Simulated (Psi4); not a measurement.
# C₂HF₂Si: energy and gradient calculation

The run: energy and gradient calculation of C₂HF₂Si, multiplicity 2. Method and program: HF/def2-SVPD, UHF (Psi4 1.11).

The geometry comes from this level: PBE0-D4/def2-TZVP.

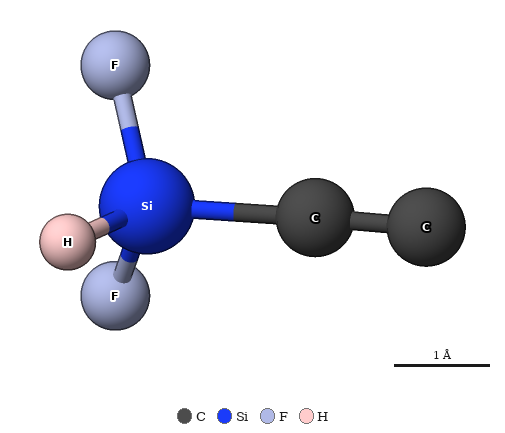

Figure 1. The input geometry (ball-and-stick view, seen at a tilt).

Results in brief:

- outcome: converged
- total energy: −563.821173 hartree
- basis functions: 118
- largest force: 1.632 eV/Å
- ⟨S²⟩: 1.185
- dipole moment: 1.84 D
- hardware: 1 thread of Intel Xeon @ 2.50GHz (Skylake/Cascade Lake), 64 GiB of memory available, shared host
- wall time: 17 s
- peak memory: 0.56 GiB

Notes:

The record of the run, not the program, notes: spin contaminated. ⟨S²⟩ is 1.19 against 0.75 for a pure state: the solution is spin-contaminated.

The input (job.py):
```python
import psi4

psi4.set_memory('1600 MB')
psi4.set_num_threads(1)
psi4.core.set_output_file('output.dat', False)

molecule = psi4.geometry("""
0 2
C      0.858400    -2.085100     1.052200
C      0.445300    -1.082600     0.512900
Si    -0.183000     0.459200    -0.201300
F     -1.479900     0.138200    -1.044000
F      0.904100     1.043400    -1.187100
H     -0.502800     1.463000     0.821300
units angstrom
symmetry c1
""")

psi4.set_options({
    'reference': 'uhf',
    'puream': True,
    'e_convergence': 1e-09,
    'd_convergence': 1e-08,
    'scf_type': 'pk',
    'maxiter': 100,
})

e_tot, wfn = psi4.gradient("scf/def2-SVPD", molecule=molecule, return_wfn=True)
print('gradient / Eh bohr^-1')
print(e_tot.np.round(6))
print(f'energy = {wfn.energy():.10f} Eh')
```

Run as:
```bash
python job.py
```

Output:
```
gradient() will perform analytic gradient computation.

   => Loading Basis Set <=

    Name: DEF2-SVPD
    Role: ORBITAL
    Keyword: BASIS

         ---------------------------------------------------------
                                   SCF
                              UHF Reference
                        1 Threads,   1525 MiB Core
         ---------------------------------------------------------

  ==> Geometry <==

    Molecular point group: c1
    Full point group: C1

    Geometry (in Angstrom), charge = 0, multiplicity = 2:

       Center              X                  Y                   Z               Mass
    ------------   -----------------  -----------------  -----------------  -----------------
         C            0.868527244955    -2.071444110116     1.364462908736    12.000000000000
         C            0.455427244955    -1.068944110116     0.825162908736    12.000000000000
         SI          -0.172872755045     0.472855889884     0.110962908736    27.976926534650
         F           -1.469772755045     0.151855889884    -0.731737091264    18.998403162730
         F            0.914227244955     1.057055889884    -0.874837091264    18.998403162730
         H           -0.492672755045     1.476655889884     1.133562908736     1.007825032230

  Running in c1 symmetry.

  Rotational constants: A =      0.23210  B =      0.10552  C =      0.07987 [cm^-1]
  Rotational constants: A =   6958.29287  B =   3163.34224  C =   2394.43461 [MHz]
  Nuclear repulsion =  202.612225752604843

  Charge       = 0
  Multiplicity = 2
  Electrons    = 45
  Nalpha       = 23
  Nbeta        = 22

  ==> Algorithm <==

  SCF Algorithm Type is PK.
  DIIS enabled.
  MOM disabled.
  Fractional occupation disabled.
  Guess Type is SAD.
  Energy threshold   = 1.00e-09
  Density threshold  = 1.00e-08
  Integral threshold = 1.00e-12

  ==> Primary Basis <==

  Basis Set: DEF2-SVPD
    Blend: DEF2-SVPD
    Number of shells: 48
    Number of basis functions: 118
    Number of Cartesian functions: 128
    Spherical Harmonics?: true
    Max angular momentum: 2

  ==> Integral Setup <==

  Using in-core PK algorithm.
   Calculation information:
      Number of atoms:                   6
      Number of AO shells:              48
      Number of primitives:             84
      Number of atomic orbitals:       128
      Number of basis functions:       118

      Integral cutoff                 1.00e-12
      Number of threads:                 1

  Performing in-core PK
  Using 49301462 doubles for integral storage.
  We computed 652945 shell quartets total.
  Whereas there are 692076 unique shell quartets.

  ==> DiskJK: Disk-Based J/K Matrices <==

    J tasked:                  Yes
    K tasked:                  Yes
    wK tasked:                  No
    Memory [MiB]:             1144
    Schwarz Cutoff:          1E-12

  Minimum eigenvalue in the overlap matrix is 1.2767554750E-04.
  Reciprocal condition number of the overlap matrix is 1.6658118748E-05.
    Using symmetric orthogonalization.

  ==> Pre-Iterations <==

  SCF Guess: Superposition of Atomic Densities via on-the-fly atomic UHF (no occupation information).

   -------------------------
    Irrep   Nso     Nmo
   -------------------------
     A        118     118
   -------------------------
    Total     118     118
   -------------------------

  ==> Iterations <==

                        Total Energy        Delta E     RMS |[F,P]|

   @UHF iter SAD:  -562.57012008655886   -5.62570e+02   0.00000e+00
   @UHF iter   1:  -563.69747019519889   -1.12735e+00   4.09476e-03 ADIIS/DIIS
   @UHF iter   2:  -563.77467251257315   -7.72023e-02   2.47245e-03 ADIIS/DIIS
   @UHF iter   3:  -563.80687731884450   -3.22048e-02   4.04129e-04 ADIIS/DIIS
   @UHF iter   4:  -563.80993749979393   -3.06018e-03   2.53559e-04 ADIIS/DIIS
   @UHF iter   5:  -563.81149397140928   -1.55647e-03   1.98613e-04 ADIIS/DIIS
   @UHF iter   6:  -563.81298382097657   -1.48985e-03   1.88118e-04 ADIIS/DIIS
   @UHF iter   7:  -563.81644110807827   -3.45729e-03   1.59198e-04 ADIIS/DIIS
   @UHF iter   8:  -563.82098147464865   -4.54037e-03   6.43526e-05 DIIS
   @UHF iter   9:  -563.82042095050122    5.60524e-04   7.75441e-05 DIIS
   @UHF iter  10:  -563.82114931873809   -7.28368e-04   1.51048e-05 DIIS
   @UHF iter  11:  -563.82117187242022   -2.25537e-05   3.28806e-06 DIIS
   @UHF iter  12:  -563.82117244168410   -5.69264e-07   1.67229e-06 DIIS
   @UHF iter  13:  -563.82117262150882   -1.79825e-07   6.11047e-07 DIIS
   @UHF iter  14:  -563.82117264023771   -1.87289e-08   2.78782e-07 DIIS
   @UHF iter  15:  -563.82117264408919   -3.85148e-09   1.14243e-07 DIIS
   @UHF iter  16:  -563.82117264446140   -3.72211e-10   3.62428e-08 DIIS
   @UHF iter  17:  -563.82117264447947   -1.80762e-11   1.73038e-08 DIIS
   @UHF iter  18:  -563.82117264449948   -2.00089e-11   4.89549e-09 DIIS
  Energy and wave function converged.

  ==> Post-Iterations <==

   @Spin Contamination Metric:   4.353946007E-01
   @S^2 Expected:                7.500000000E-01
   @S^2 Observed:                1.185394601E+00
   @S   Expected:                5.000000000E-01
   @S   Observed:                5.000000000E-01

    Orbital Energies [Eh]
    ---------------------

    Alpha Occupied:

       1A    -68.881839     2A    -26.311881     3A    -26.311851
       4A    -11.330827     5A    -11.245911     6A     -6.236051
       7A     -4.349132     8A     -4.348345     9A     -4.346623
      10A     -1.603552    11A     -1.582873    12A     -1.070107
      13A     -0.830101    14A     -0.737954    15A     -0.733717
      16A     -0.716640    17A     -0.681180    18A     -0.671574
      19A     -0.663581    20A     -0.618595    21A     -0.534374
      22A     -0.478354    23A     -0.477188

    Alpha Virtual:

      24A      0.082517    25A      0.090566    26A      0.101227
      27A      0.138707    28A      0.161564    29A      0.167517
      30A      0.181804    31A      0.187685    32A      0.211821
      33A      0.218094    34A      0.234933    35A      0.236807
      36A      0.277754    37A      0.288964    38A      0.298752
      39A      0.303291    40A      0.305495    41A      0.317002
      42A      0.343458    43A      0.356959    44A      0.381204
      45A      0.383546    46A      0.395564    47A      0.416876
      48A      0.429005    49A      0.431024    50A      0.447651
      51A      0.455672    52A      0.469325    53A      0.497137
      54A      0.545851    55A      0.577987    56A      0.580187
      57A      0.585473    58A      0.615754    59A      0.643088
      60A      0.677557    61A      0.733011    62A      0.763098
      63A      0.794935    64A      0.798206    65A      0.798704
      66A      0.820912    67A      0.832830    68A      0.846661
      69A      0.864909    70A      0.877912    71A      0.950930
      72A      0.968599    73A      0.992905    74A      1.001010
      75A      1.035061    76A      1.099669    77A      1.100808
      78A      1.109200    79A      1.149992    80A      1.172967
      81A      1.201437    82A      1.209234    83A      1.223515
      84A      1.309325    85A      1.334276    86A      1.427560
      87A      1.489420    88A      1.703571    89A      1.776000
      90A      1.817350    91A      1.929532    92A      1.936569
      93A      1.944111    94A      1.963441    95A      2.011296
      96A      2.068658    97A      2.069381    98A      2.097115
      99A      2.111357   100A      2.307235   101A      2.311130
     102A      2.374587   103A      2.505509   104A      2.518782
     105A      2.692662   106A      2.855531   107A      2.866231
     108A      3.453613   109A      3.705467   110A      3.720343
     111A      3.722766   112A      3.725864   113A      3.752548
     114A      3.757800   115A      3.773710   116A      3.774951
     117A      3.947162   118A      4.059220

    Beta Occupied:

       1A    -68.881252     2A    -26.312171     3A    -26.312140
       4A    -11.272131     5A    -11.263586     6A     -6.235128
       7A     -4.348963     8A     -4.347342     9A     -4.345450
      10A     -1.604370    11A     -1.583721    12A     -1.031007
      13A     -0.825656    14A     -0.739542    15A     -0.731987
      16A     -0.717838    17A     -0.682249    18A     -0.664735
      19A     -0.657920    20A     -0.547770    21A     -0.452269
      22A     -0.448706

    Beta Virtual:

      23A      0.002990    24A      0.092396    25A      0.118705
      26A      0.124414    27A      0.155909    28A      0.167616
      29A      0.185859    30A      0.187017    31A      0.196077
      32A      0.208578    33A      0.226878    34A      0.237084
      35A      0.246861    36A      0.278976    37A      0.288064
      38A      0.299522    39A      0.307051    40A      0.313584
      41A      0.321691    42A      0.346840    43A      0.360487
      44A      0.378774    45A      0.383392    46A      0.399352
      47A      0.427674    48A      0.431566    49A      0.442682
      50A      0.453859    51A      0.455603    52A      0.473734
      53A      0.506683    54A      0.539577    55A      0.572202
      56A      0.584139    57A      0.595878    58A      0.615843
      59A      0.646645    60A      0.699386    61A      0.730795
      62A      0.762536    63A      0.790120    64A      0.800426
      65A      0.811639    66A      0.833719    67A      0.840467
      68A      0.863265    69A      0.878976    70A      0.928065
      71A      0.967536    72A      0.971535    73A      1.004634
      74A      1.007239    75A      1.043577    76A      1.104804
      77A      1.109789    78A      1.120643    79A      1.147641
      80A      1.174289    81A      1.206771    82A      1.209102
      83A      1.226602    84A      1.304941    85A      1.334303
      86A      1.433381    87A      1.515179    88A      1.713060
      89A      1.776943    90A      1.828556    91A      1.944451
      92A      1.960564    93A      1.981650    94A      1.989292
      95A      2.035621    96A      2.071383    97A      2.071809
      98A      2.099561    99A      2.128637   100A      2.309102
     101A      2.312698   102A      2.374795   103A      2.506041
     104A      2.518764   105A      2.746380   106A      2.890863
     107A      2.902123   108A      3.484012   109A      3.705014
     110A      3.720096   111A      3.722517   112A      3.725584
     113A      3.752233   114A      3.757555   115A      3.773241
     116A      3.774444   117A      3.947123   118A      4.058739

    Final Occupation by Irrep:
              A
    DOCC [    22 ]
    SOCC [     1 ]
    NA   [    23 ]
    NB   [    22 ]

  @UHF Final Energy:  -563.82117264449948

   => Energetics <=

    Nuclear Repulsion Energy =            202.6122257526048429
    One-Electron Energy =               -1184.0986123404877617
    Two-Electron Energy =                 417.6652139433833781
    Total Energy =                       -563.8211726444994838

  UHF NO Occupations:
  HONO-2 :   21  A 1.8865225
  HONO-1 :   22  A 1.8859866
  HONO-0 :   23  A 1.0000000
  LUNO+0 :   24  A 0.1140134
  LUNO+1 :   25  A 0.1134775
  LUNO+2 :   26  A 0.0025727
  LUNO+3 :   27  A 0.0005496

Computation Completed

Properties will be evaluated at   0.000000,   0.000000,   0.000000 [a0]

Properties computed using the SCF density matrix

 Multipole Moments:

 ------------------------------------------------------------------------------------
     Multipole            Electronic (a.u.)      Nuclear  (a.u.)        Total (a.u.)
 ------------------------------------------------------------------------------------

 L = 1.  Multiply by 2.5417464519 to convert [e a0] to [Debye]
 Dipole X            :          0.0368160            0.0584417            0.0952577
 Dipole Y            :         -0.3934180            0.2541966           -0.1392214
 Dipole Z            :         -1.8775736            2.5806684            0.7030948
 Magnitude           :                                                    0.7230483

 ------------------------------------------------------------------------------------

	total time  =          7 seconds =       0.12 minutes

         ------------------------------------------------------------
                                   SCF GRAD
         ------------------------------------------------------------

  ==> Geometry <==

    Molecular point group: c1
    Full point group: C1

    Geometry (in Angstrom), charge = 0, multiplicity = 2:

       Center              X                  Y                   Z               Mass
    ------------   -----------------  -----------------  -----------------  -----------------
         C            0.868527244955    -2.071444110116     1.364462908736    12.000000000000
         C            0.455427244955    -1.068944110116     0.825162908736    12.000000000000
         SI          -0.172872755045     0.472855889884     0.110962908736    27.976926534650
         F           -1.469772755045     0.151855889884    -0.731737091264    18.998403162730
         F            0.914227244955     1.057055889884    -0.874837091264    18.998403162730
         H           -0.492672755045     1.476655889884     1.133562908736     1.007825032230

  Nuclear repulsion =  202.612225752604843

  ==> Basis Set <==

  Basis Set: DEF2-SVPD
    Blend: DEF2-SVPD
    Number of shells: 48
    Number of basis functions: 118
    Number of Cartesian functions: 128
    Spherical Harmonics?: true
    Max angular momentum: 2

  ==> DirectJKGrad: Integral-Direct SCF Gradients <==

    Gradient:                    1
    J tasked:                  Yes
    K tasked:                  Yes
    wK tasked:                  No
    Integrals threads:           1
    Schwarz Cutoff:          1E-12

  -Total Gradient:
     Atom            X                  Y                   Z
    ------   -----------------  -----------------  -----------------
       1       -0.010849442659     0.026368609619    -0.013929472393
       2        0.008703517018    -0.021102163635     0.011498914781
       3        0.000000937111    -0.002945652747    -0.019553311204
       4        0.011448690079     0.001883046112     0.008845868878
       5       -0.008863628202    -0.005838225482     0.010101173138
       6       -0.000440073348     0.001634386136     0.003036826799

	total time  =          9 seconds =       0.15 minutes
```

Standard output:
```
gradient / Eh bohr^-1
[[-1.0849e-02  2.6369e-02 -1.3929e-02]
 [ 8.7040e-03 -2.1102e-02  1.1499e-02]
 [ 1.0000e-06 -2.9460e-03 -1.9553e-02]
 [ 1.1449e-02  1.8830e-03  8.8460e-03]
 [-8.8640e-03 -5.8380e-03  1.0101e-02]
 [-4.4000e-04  1.6340e-03  3.0370e-03]]
energy = -563.8211726445 Eh
```
